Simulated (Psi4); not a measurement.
## Run report: AlBH4O, interaction calculation (part 1 of 2)

- system: AlBH4O
- method: SAPT2/aug-cc-pVDZ, RHF (Psi4 1.11)

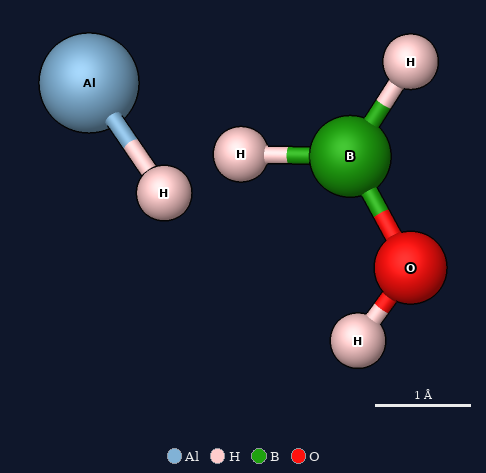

The structure (ball-and-stick view, seen at a tilt). Sticks mark near contacts.

## Input file (job.in)
```
memory 1600 MB

molecule dimer {
  0 1
  Al     0.000000     0.000000    -0.806740
  H      0.000000     0.000000     0.806740
  --
  0 1
  B      3.605880    -1.314410    -0.202340
  O      3.820920    -1.765000     1.049500
  H      4.161360    -0.301900    -0.514120
  H      2.886700    -1.915170    -0.954660
  H      3.352690    -2.579710     1.249280
  symmetry c1
  no_reorient
  no_com
}

set globals {
  basis aug-cc-pVDZ
  reference rhf
  scf_type df
  freeze_core true
}

e_tot, wfn = energy('sapt2', return_wfn=True)
print_variables()
```

Run on 1 thread of AMD EPYC (Zen 3), 24 GiB of memory available, shared host.

Command:
```bash
psi4 -i job.in -o job.out -n 1
```

## Output
```
Psi4 1.11 release

   => Loading Basis Set <=

    Name: AUG-CC-PVDZ
    Role: ORBITAL
    Keyword: BASIS

   => Loading Basis Set <=

    Name: AUG-CC-PVDZ
    Role: ORBITAL
    Keyword: BASIS

  //>>>>>>>>>>>>>>>>>>>>>>>>>>>>>>>>>>>//
  //              Dimer HF             //
  //<<<<<<<<<<<<<<<<<<<<<<<<<<<<<<<<<<<//

   => Loading Basis Set <=

    Name: AUG-CC-PVDZ
    Role: ORBITAL
    Keyword: BASIS

         ---------------------------------------------------------
                                   SCF
                              RHF Reference
                        1 Threads,   1525 MiB Core
         ---------------------------------------------------------

  ==> Geometry <==

    Molecular point group: c1
    Full point group: C1

    Geometry (in Angstrom), charge = 0, multiplicity = 1:

       Center              X                  Y                   Z               Mass
    ------------   -----------------  -----------------  -----------------  -----------------
         AL           0.000000000000     0.000000000000    -0.806740000000    26.981538530000
         H            0.000000000000     0.000000000000     0.806740000000     1.007825032230
         B            3.605880000000    -1.314410000000    -0.202340000000    11.009305360000
         O            3.820920000000    -1.765000000000     1.049500000000    15.994914619570
         H            4.161360000000    -0.301900000000    -0.514120000000     1.007825032230
         H            2.886700000000    -1.915170000000    -0.954660000000     1.007825032230
         H            3.352690000000    -2.579710000000     1.249280000000     1.007825032230

  Running in c1 symmetry.

  Rotational constants: A =      0.48491  B =      0.03365  C =      0.03189 [cm^-1]
  Rotational constants: A =  14537.18899  B =   1008.72025  C =    955.92016 [MHz]
  Nuclear repulsion =   62.629119544972767

  Charge       = 0
  Multiplicity = 1
  Electrons    = 30
  Nalpha       = 15
  Nbeta        = 15

  ==> Algorithm <==

  SCF Algorithm Type is DF.
  DIIS enabled.
  MOM disabled.
  Fractional occupation disabled.
  Guess Type is SAD.
  Energy threshold   = 1.00e-08
  Density threshold  = 1.00e-08
  Integral threshold = 1.00e-12

  ==> Primary Basis <==

  Basis Set: AUG-CC-PVDZ
    Blend: AUG-CC-PVDZ
    Number of shells: 49
    Number of basis functions: 109
    Number of Cartesian functions: 115
    Spherical Harmonics?: true
    Max angular momentum: 2

   => Loading Basis Set <=

    Name: (AUG-CC-PVDZ AUX)
    Role: JKFIT
    Keyword: DF_BASIS_SCF

  ==> Integral Setup <==

  DFHelper Memory: AOs need 0.041 GiB; user supplied 1.118 GiB.
  SCF_SUBTYPE=INCORE selected. In-core MEM_DF algorithm will be used.
  Using in-core AOs.

  ==> MemDFJK: Density-Fitted J/K Matrices <==

    J tasked:                   Yes
    K tasked:                   Yes
    wK tasked:                   No
    Memory [MiB]:              1144
    Algorithm:                 Core
    Schwarz Cutoff:           1E-12
    Mask sparsity (%):       0.0505
    Fitting Condition:        1E-10

   => Auxiliary Basis Set <=

  Basis Set: (AUG-CC-PVDZ AUX)
    Blend: AUG-CC-PVDZ-JKFIT
    Number of shells: 144
    Number of basis functions: 428
    Number of Cartesian functions: 492
    Spherical Harmonics?: true
    Max angular momentum: 3

  Minimum eigenvalue in the overlap matrix is 1.9607233176E-04.
  Reciprocal condition number of the overlap matrix is 2.2312479365E-05.
    Using symmetric orthogonalization.

  ==> Pre-Iterations <==

  SCF Guess: Superposition of Atomic Densities via on-the-fly atomic UHF (no occupation information).

   -------------------------
    Irrep   Nso     Nmo
   -------------------------
     A        109     109
   -------------------------
    Total     109     109
   -------------------------

  ==> Iterations <==

                           Total Energy        Delta E     RMS |[F,P]|

   @DF-RHF iter SAD:  -342.41139887451936   -3.42411e+02   0.00000e+00
   @DF-RHF iter   1:  -343.69954536475831   -1.28815e+00   3.89200e-03 ADIIS/DIIS
   @DF-RHF iter   2:  -343.76430988990728   -6.47645e-02   2.46879e-03 ADIIS/DIIS
   @DF-RHF iter   3:  -343.79116131442487   -2.68514e-02   3.13355e-04 ADIIS/DIIS
   @DF-RHF iter   4:  -343.79241820621360   -1.25689e-03   6.99976e-05 DIIS
   @DF-RHF iter   5:  -343.79252990058671   -1.11694e-04   2.49007e-05 DIIS
   @DF-RHF iter   6:  -343.79255972579949   -2.98252e-05   9.86280e-06 DIIS
   @DF-RHF iter   7:  -343.79256588658643   -6.16079e-06   3.01002e-06 DIIS
   @DF-RHF iter   8:  -343.79256645354002   -5.66954e-07   6.92904e-07 DIIS
   @DF-RHF iter   9:  -343.79256647240271   -1.88627e-08   1.48808e-07 DIIS
   @DF-RHF iter  10:  -343.79256647306522   -6.62510e-10   3.26126e-08 DIIS
   @DF-RHF iter  11:  -343.79256647308711   -2.18847e-11   9.04834e-09 DIIS
  Energy and wave function converged.

  ==> Post-Iterations <==

    Orbital Energies [Eh]
    ---------------------

    Doubly Occupied:

       1A    -58.492158     2A    -20.597620     3A     -7.639374
       4A     -4.902176     5A     -3.211712     6A     -3.211670
       7A     -3.209729     8A     -1.387670     9A     -0.780671
      10A     -0.659551    11A     -0.584747    12A     -0.550441
      13A     -0.504460    14A     -0.470232    15A     -0.286706

    Virtual:

      16A      0.013007    17A      0.018527    18A      0.032971
      19A      0.037577    20A      0.048088    21A      0.052989
      22A      0.065361    23A      0.068760    24A      0.075542
      25A      0.084647    26A      0.102507    27A      0.111497
      28A      0.124831    29A      0.129398    30A      0.143965
      31A      0.155857    32A      0.162882    33A      0.166464
      34A      0.184461    35A      0.195169    36A      0.214138
      37A      0.247459    38A      0.249355    39A      0.257862
      40A      0.268354    41A      0.294234    42A      0.314123
      43A      0.324921    44A      0.332494    45A      0.353252
      46A      0.380361    47A      0.391300    48A      0.398827
      49A      0.408180    50A      0.420667    51A      0.427791
      52A      0.441041    53A      0.447578    54A      0.464182
      55A      0.479691    56A      0.482421    57A      0.494294
      58A      0.523012    59A      0.550118    60A      0.557121
      61A      0.574915    62A      0.585403    63A      0.591517
      64A      0.598374    65A      0.616937    66A      0.636456
      67A      0.649797    68A      0.672680    69A      0.711423
      70A      0.733895    71A      0.794892    72A      0.866911
      73A      0.881455    74A      0.978538    75A      1.021275
      76A      1.035184    77A      1.107174    78A      1.138839
      79A      1.162840    80A      1.225133    81A      1.247834
      82A      1.305302    83A      1.398045    84A      1.418388
      85A      1.432881    86A      1.613135    87A      1.640227
      88A      1.681697    89A      1.759312    90A      1.833871
      91A      1.930113    92A      1.970685    93A      2.066952
      94A      2.086372    95A      2.104582    96A      2.217813
      97A      2.239572    98A      2.387599    99A      2.458190
     100A      2.541319   101A      2.634170   102A      2.906569
     103A      2.937780   104A      3.207700   105A      3.642967
     106A      3.670678   107A      3.681820   108A      3.805312
     109A      4.203908

    Final Occupation by Irrep:
              A
    DOCC [    15 ]
    NA   [    15 ]
    NB   [    15 ]

  @DF-RHF Final Energy:  -343.79256647308711

   => Energetics <=

    Nuclear Repulsion Energy =             62.6291195449727667
    One-Electron Energy =                -599.8655373908301272
    Two-Electron Energy =                 193.4438513727702116
    Total Energy =                       -343.7925664730871063

Computation Completed

Properties will be evaluated at   0.000000,   0.000000,   0.000000 [a0]

Properties computed using the SCF density matrix

 Multipole Moments:

 ------------------------------------------------------------------------------------
     Multipole            Electronic (a.u.)      Nuclear  (a.u.)        Total (a.u.)
 ------------------------------------------------------------------------------------

 L = 1.  Multiply by 2.5417464519 to convert [e a0] to [Debye]
 Dipole X            :       -111.7666830          111.4891360           -0.2775470
 Dipole Y            :         47.6421841          -48.1669080           -0.5247239
 Dipole Z            :          4.8321234           -4.7547021            0.0774213
 Magnitude           :                                                    0.5986331

 ------------------------------------------------------------------------------------

	total time  =          2 seconds =       0.03 minutes

  //>>>>>>>>>>>>>>>>>>>>>>>>>>>>>>>>>>>//
  //            Monomer A HF           //
  //<<<<<<<<<<<<<<<<<<<<<<<<<<<<<<<<<<<//

  ==> Geometry <==

    Molecular point group: c1
    Full point group: C1

    Geometry (in Angstrom), charge = 0, multiplicity = 1:

       Center              X                  Y                   Z               Mass
    ------------   -----------------  -----------------  -----------------  -----------------
         AL           0.000000000000     0.000000000000    -0.806740000000    26.981538530000
         H            0.000000000000     0.000000000000     0.806740000000     1.007825032230
      Gh(B)           3.605880000000    -1.314410000000    -0.202340000000    11.009305360000
      Gh(O)           3.820920000000    -1.765000000000     1.049500000000    15.994914619570
      Gh(H)           4.161360000000    -0.301900000000    -0.514120000000     1.007825032230
      Gh(H)           2.886700000000    -1.915170000000    -0.954660000000     1.007825032230
      Gh(H)           3.352690000000    -2.579710000000     1.249280000000     1.007825032230

  Running in c1 symmetry.

  Rotational constants: A =      0.48491  B =      0.03365  C =      0.03189 [cm^-1]
  Rotational constants: A =  14537.18899  B =   1008.72025  C =    955.92016 [MHz]
  Nuclear repulsion =    4.263643639034881

  Charge       = 0
  Multiplicity = 1
  Electrons    = 14
  Nalpha       = 7
  Nbeta        = 7

  ==> Iterations <==

                           Total Energy        Delta E     RMS |[F,P]|

   @DF-RHF iter SAD:  -241.91107369913232   -2.41911e+02   0.00000e+00
   @DF-RHF iter   1:  -242.45060542681406   -5.39532e-01   4.97612e-04 ADIIS/DIIS
   @DF-RHF iter   2:  -242.45375436049616   -3.14893e-03   1.04124e-04 ADIIS/DIIS
   @DF-RHF iter   3:  -242.45400194158734   -2.47581e-04   2.07305e-05 DIIS
   @DF-RHF iter   4:  -242.45401623759031   -1.42960e-05   3.17009e-06 DIIS
   @DF-RHF iter   5:  -242.45401667511524   -4.37525e-07   5.21229e-07 DIIS
   @DF-RHF iter   6:  -242.45401668688905   -1.17738e-08   5.84716e-08 DIIS
   @DF-RHF iter   7:  -242.45401668701092   -1.21872e-10   9.97427e-09 DIIS
  Energy and wave function converged.

  ==> Post-Iterations <==

    Final Occupation by Irrep:
              A
    DOCC [     7 ]
    NA   [     7 ]
    NB   [     7 ]

  @DF-RHF Final Energy:  -242.45401668701092

   => Energetics <=

    Nuclear Repulsion Energy =              4.2636436390348811
    One-Electron Energy =                -345.7970192083705570
    Two-Electron Energy =                  99.0793588823247546
    Total Energy =                       -242.4540166870109488

Computation Completed

Properties will be evaluated at   0.000000,   0.000000,   0.000000 [a0]

Properties computed using the SCF density matrix

 Multipole Moments:

 ------------------------------------------------------------------------------------
     Multipole            Electronic (a.u.)      Nuclear  (a.u.)        Total (a.u.)
 ------------------------------------------------------------------------------------

 L = 1.  Multiply by 2.5417464519 to convert [e a0] to [Debye]
 Dipole X            :         -0.0004454            0.0000000           -0.0004454
 Dipole Y            :          0.0001249            0.0000000            0.0001249
 Dipole Z            :         18.4081509          -18.2942119            0.1139390
 Magnitude           :                                                    0.1139400

 ------------------------------------------------------------------------------------

	total time  =          1 seconds =       0.02 minutes

  //>>>>>>>>>>>>>>>>>>>>>>>>>>>>>>>>>>>//
  //            Monomer B HF           //
  //<<<<<<<<<<<<<<<<<<<<<<<<<<<<<<<<<<<//

  ==> Geometry <==

    Molecular point group: c1
    Full point group: C1

    Geometry (in Angstrom), charge = 0, multiplicity = 1:
```

Run time: the Psi4 run behind this (7 atoms in its input) took 8.1 s of wall time on one thread of AMD EPYC 7B13 (Zen 3). The machine was shared with other jobs, which can slow a run.
